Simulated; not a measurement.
## LaSi: single-point calculation

System: LaSi (32 atoms in the cell).
Method: DFT, PBE, plane waves, PAW, no spin polarisation.

The structure was built on a prototype by a generator; it need not be a known phase. The run did not end well.

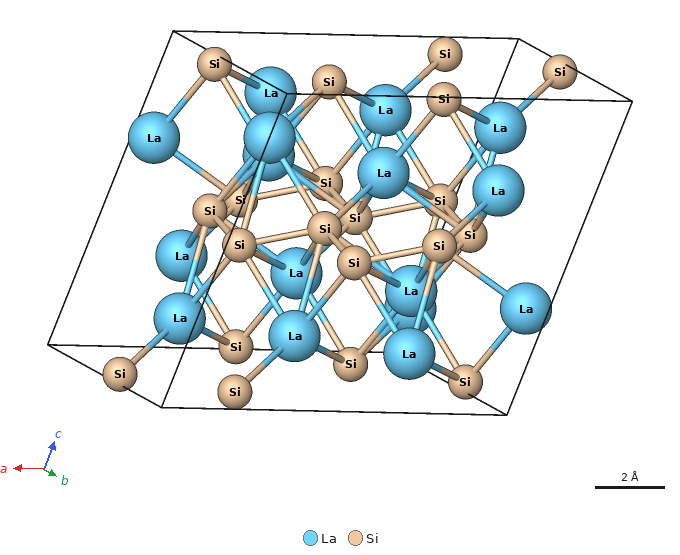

Fig. 1: The structure as given in the input (ball-and-stick view of the cell of the calculation, seen at an oblique angle). An atom can appear more than once, as a periodic image.

What the run reported

- outcome: not converged
- space group (tolerance 0.01 Å): Pnma (62)
- hardware: 8 threads of Intel Xeon (Granite Rapids), 32 GiB of memory available, shared host
- wall time: 5.1 s (CPU time 38 s)
- peak memory: 5.8 GiB

Diagnosis

This input holds a deliberate fault: too few SCF iterations. The cap is below what the field needs. The run did not converge: “did not converge after 3 iterations: dr2 = 4.77e-4 (threshold 1.00e-7), under the density mixer `msr1`, which `scf.mixing.algorithm: auto` chose by the deck's other keys (type `scf.mixing.algorithm: msr1` to keep it) …” Its last values are not results.

Input file
```yaml
crystal:
  lattice:
    - [0.0, -8.0204224372, 6.0590631437]
    - [0.0, 8.0204224372, 6.0590631437]
    - [-8.4550102865, 0.0, -6.0590631437]
  atoms:
    - { symbol: La, position: [0.3342485734, 0.9592485734, 0.1798389173] }
    - { symbol: La, position: [0.5842485734, 0.7092485734, 0.1798389173] }
    - { symbol: La, position: [0.0842485734, 0.2092485734, 0.1798389173] }
    - { symbol: La, position: [0.8342485734, 0.4592485734, 0.1798389173] }
    - { symbol: La, position: [0.7205903439, 0.3455903439, 0.6798389173] }
    - { symbol: La, position: [0.9705903439, 0.0955903439, 0.6798389173] }
    - { symbol: La, position: [0.4705903439, 0.5955903439, 0.6798389173] }
    - { symbol: La, position: [0.2205903439, 0.8455903439, 0.6798389173] }
    - { symbol: La, position: [0.9157514266, 0.7907514266, 0.8201610827] }
    - { symbol: La, position: [0.1657514266, 0.5407514266, 0.8201610827] }
    - { symbol: La, position: [0.6657514266, 0.0407514266, 0.8201610827] }
    - { symbol: La, position: [0.4157514266, 0.2907514266, 0.8201610827] }
    - { symbol: La, position: [0.5294096561, 0.4044096561, 0.3201610827] }
    - { symbol: La, position: [0.7794096561, 0.1544096561, 0.3201610827] }
    - { symbol: La, position: [0.2794096561, 0.6544096561, 0.3201610827] }
    - { symbol: La, position: [0.0294096561, 0.9044096561, 0.3201610827] }
    - { symbol: Si, position: [0.5124591729, 0.1374591729, 0.033306419] }
    - { symbol: Si, position: [0.7624591729, 0.8874591729, 0.033306419] }
    - { symbol: Si, position: [0.2624591729, 0.3874591729, 0.033306419] }
    - { symbol: Si, position: [0.0124591729, 0.6374591729, 0.033306419] }
    - { symbol: Si, position: [0.8958472462, 0.5208472462, 0.533306419] }
    - { symbol: Si, position: [0.1458472462, 0.2708472462, 0.533306419] }
    - { symbol: Si, position: [0.6458472462, 0.7708472462, 0.533306419] }
    - { symbol: Si, position: [0.3958472462, 0.0208472462, 0.533306419] }
    - { symbol: Si, position: [0.7375408271, 0.6125408271, 0.966693581] }
    - { symbol: Si, position: [0.9875408271, 0.3625408271, 0.966693581] }
    - { symbol: Si, position: [0.4875408271, 0.8625408271, 0.966693581] }
    - { symbol: Si, position: [0.2375408271, 0.1125408271, 0.966693581] }
    - { symbol: Si, position: [0.3541527538, 0.2291527538, 0.466693581] }
    - { symbol: Si, position: [0.6041527538, 0.9791527538, 0.466693581] }
    - { symbol: Si, position: [0.1041527538, 0.4791527538, 0.466693581] }
    - { symbol: Si, position: [0.8541527538, 0.7291527538, 0.466693581] }
basis:
  ecutwfc: 420
  xc_grid: 2
kpoints:
  mp_grid: { grid: [3, 3, 3], shift: [0.0, 0.0, 0.0] }
hamiltonian:
  xc: pbe
scf:
  occupations: { method: gaussian, width: 0.05 }
  max_iter: 3
output:
  forces: true
  eigenvalues: true
  stress: true
```

Launch command:
```bash
dft run input.yaml --threads 8 --pin off --max-ram 14336MiB --backend cpu --events-out ev --progress --plain --runs-dir out
```

Output
```
Engine: dft, x86_64-unknown-linux-gnu
Pseudopotentials: kind: paw
Pseudopotential: La, paw, valence charge 11, recommended cutoff 420 eV (normal), La.paw
Pseudopotential: Si, paw, valence charge 4, recommended cutoff 420 eV (normal), Si.paw
Functional definition: PBE
  parameter kappa = 0.804
  parameter beta = 0.06672455060314922
  exchange = pbe_x(kappa = kappa, mu = beta*pi^2/3)
  correlation = pbe_c(beta = beta)
Crystal: 32 atoms, lattice volume = 821.764 Å³
Basis set: ecut = 420 eV, 16059 PW (Γ), exchange–correlation on 144×144×144 points (8 copies of the dense FFT grid, shifted against one another)
Bands: 152, of which v1, the nominal top of the filled ones, is band 120 counted from 1 (119 counted from 0)
Symmetry: 32 space group operations
Space group: Pnma (ITA 62), of the structure as read, at distance tolerance 9.4e-5 Å
k-points: 8 of 27
Non-local potential: La, projectors of the file, l = 0: 3, l = 1: 2, l = 2: 2, l = 3: 3
Non-local potential: Si, projectors of the file, l = 0: 2, l = 1: 2, l = 2: 2
PAW form: soft (Blöchl's): semilocal exchange-correlation on the pseudo side does not see the compensation charge
PAW one-centre angular grid: La, 590 points (default); XC on 64 Gauss nodes
PAW one-centre angular grid: Si, 110 points (default); XC on 64 Gauss nodes
Initial density: superposition of atomic densities (neutral atoms: chi_scale 0, normalization atom), corrected by the library's trained network
Initial wavefunctions: pseudopotential atomic-orbital guess
Functional: x = pbe(κ = 0.804, μ = 0.2195149727645171), c = pbe(β = 0.06672455060314922)
SCF iter   1: F=—  HF=-110198.067963 eV  |F-HF|=—  |Δ(HF+E_count)|=         —  Δρ=2.87e-3  dr2=8.79e-2  ethr=1.77e-3  ⟨swp⟩=9.8  Hψ=14176  notcnv=0
preconditioner: auto → Kerker (q_TF=auto, 2.222 Å⁻¹)  [metal: Δε(μ)=0.020 eV  Ē_g=10.403 eV  σ=0.050 eV  W_gap=0.21  n_scr=148 (ndim 8)  ℏωp=18.7 eV  f_vac=0.000  D(μ)=33.52/eV (n_scr^D=288)]
SCF iter   2: F=—  HF=-110198.065576 eV  |F-HF|=—  |Δ(HF+E_count)|=   2.39e-3  Δρ=1.69e-3  dr2=3.25e-2  ethr=3.66e-5  ⟨swp⟩=8.1  Hψ=7153  notcnv=0
SCF iter   3: F=—  HF=-110198.065285 eV  |F-HF|=—  |Δ(HF+E_count)|=   2.91e-4  Δρ=2.29e-4  dr2=4.77e-4  ethr=1.35e-5  ⟨swp⟩=8.8  Hψ=8013  notcnv=0
Error: did not converge after 3 iterations: dr2 = 4.77e-4 (threshold 1.00e-7), under the density mixer `msr1`, which `scf.mixing.algorithm: auto` chose by the deck's other keys (type `scf.mixing.algorithm: msr1` to keep it); raise `scf.max_iter`, which need not help a stalled SCF, or adjust the mixing (`scf.mixing`) or, under a smearing, its width (`scf.occupations.width`, in either direction: another width is another result); this SCF holds its density and magnetisation to the symmetry operations that it keeps, and cannot end on a state that breaks one of them: if the state sought breaks one, re-run with `crystal.symmetry.detect: false`, without `crystal.symmetry.time_reversal: true`, on a non-collinear deck whose state breaks time reversal, with `crystal.symmetry.time_reversal: false` beside it (there exact exchange or a DFT+U term alone can polarise the run; a magnetic state wants starting moments), where the deck allows it (that run may end on another state, and need not converge either); this run sums exchange and correlation on more points than the dense box has (`basis.xc_grid`), where a deck that converges on the dense box may not converge: try another level (where the key is left out runs that use forces, runs that use the stress, dielectric runs by a finite field, finite-displacement phonons, runs of phonons.displacement_patterns under a GGA or a meta-GGA, phonons by method: dfpt, dielectric runs by the response, runs on support functions, runs on PAW files under a meta-GGA or a hybrid on one, runs at kind: all_electron or under a hybrid on a GGA, runs under a text's formulas of a gradient, and runs on PAW files that evaluate rPW86 or Becke's exchange or LYP's correlation can take a finer level, which can go by the root key accuracy; a number is taken as typed), or, where it is served, `1`, the dense box, on which forces and the stress change with where the atoms sit on the grid; a lower level also moves a field's Born charges, by the response (dielectric, § Limitations, in the input reference) or by a finite field; under a meta-GGA, try another mixer (`scf.mixing.algorithm: anderson` or `broyden`); mind that the stability of the state on which such a run converges can go unchecked at the default of `scf.lower_state_search`; see `basis.xc_grid`, Limitations — the other mixer that `auto` picks from is left to try (`scf.mixing.algorithm: broyden`); it can need more iterations, either can converge an SCF that the other leaves open, and the two can end on different states; the input reference at `scf.mixing.algorithm` says more, and from which start to try it
```
